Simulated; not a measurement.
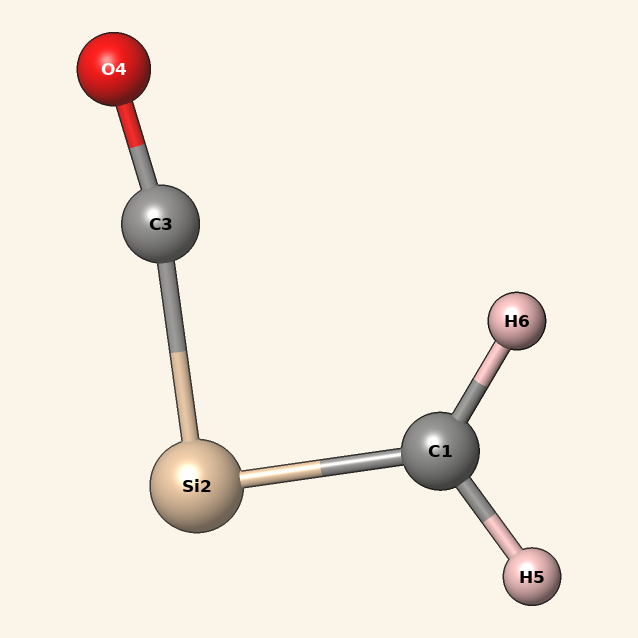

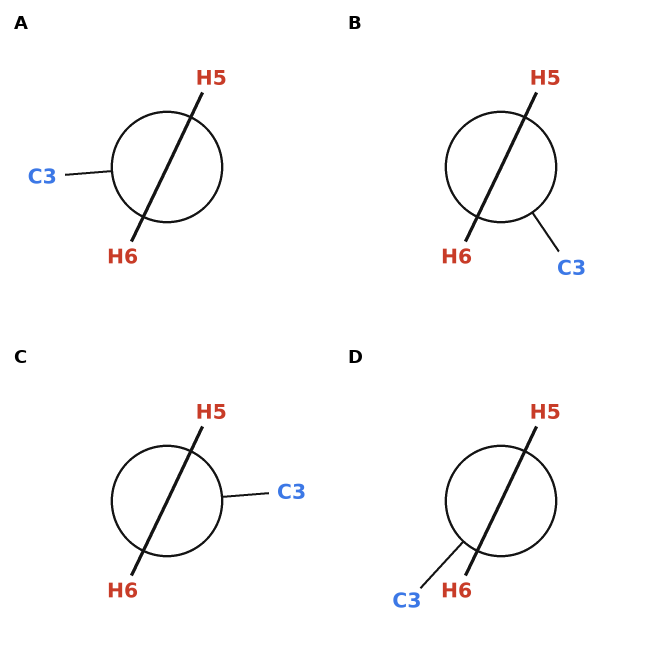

Atoms fade into the background with distance from the viewer. Bonds that would overlap in a projection are set slightly apart. Computed geometry: PBE-D4/def2-SVP optimisation. No frequency run is at hand to confirm it as a minimum.

> Which Newman projection shows the view along C1–Si2, with C1 in front?

D. The torsion angle H5–C1–Si2–C3 is 180°, antiperiplanar (anti).

Time and hardware: the run behind this (6 atoms in its input) needed 6 s on 2 threads of Intel Xeon 6975P-C. The host was shared, so the time is rough. The program was a development build.
